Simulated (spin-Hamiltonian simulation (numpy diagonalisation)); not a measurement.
# Zero-field µSR signal of a muon near ¹H

Without an applied field, a muon's spin precesses in the fields of nearby nuclear moments. The curve is computed for a muon at rest with two ¹H nuclei on opposite sides, both 1.53 Å away, averaged over a powder.

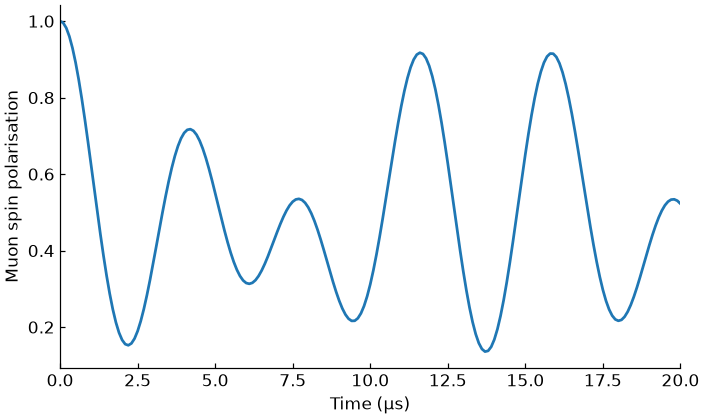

The polarisation first falls to 0.15 at 2.2 µs. Several frequencies overlap in the signal; the strongest parts are near 0.26 and 0.18 MHz. They scale with the dipolar frequency (μ₀/4π) h γ_μ γ_n / r³, 0.107 MHz for the ¹H nuclei, and so with 1/r³: the signal measures the distance to them. For this arrangement of nuclei a share of 0.49 doesn't oscillate.
